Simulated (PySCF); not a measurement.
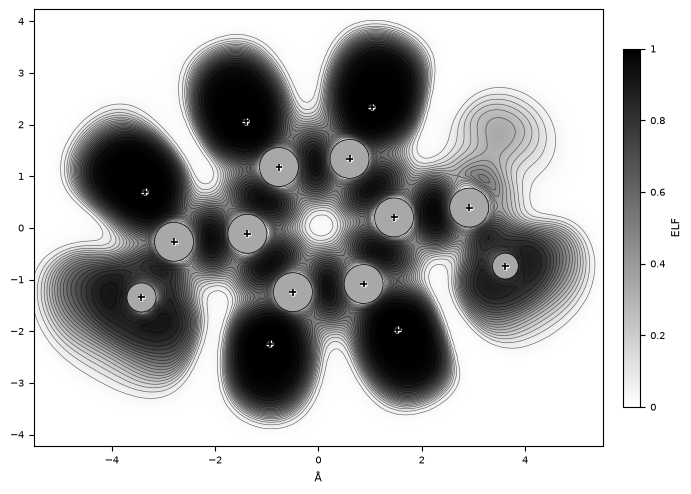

The ELF on a plane through atoms (crosses mark nuclei in the plane; grey discs cover the cores).

These are results of PySCF 2.14.0, density-fitted response routines, DFT single point, gas phase, functional wB97X, not measurements.

Candidates:
A. C3H5N (SMILES CCC#N)
B. H6Si2 (SMILES [SiH3][SiH3])
C. C8H5F3O (SMILES [O-][CH]c1ccc(C(F)(F)F)cc1) (charge −1, doublet)

> Which candidate gave the map?

Candidate C: C8H5F3O on the plane of atoms C12, C11 and H16, which holds O, C, F and H. C–O (1.25 Å): the ELF peaks at about 0.85 between the atoms (a short, strongly polar bond). C–F (1.35 Å): the ELF peaks at about 0.85 between the atoms (a polar covalent bond).

Run times: 3 timed runs behind this (inputs of 8 to 17 atoms) took 4.9 to 65 s of wall time each, on one thread of Arm Neoverse V1 or Arm Neoverse V2. The hosts were shared with other jobs, which can slow a run.
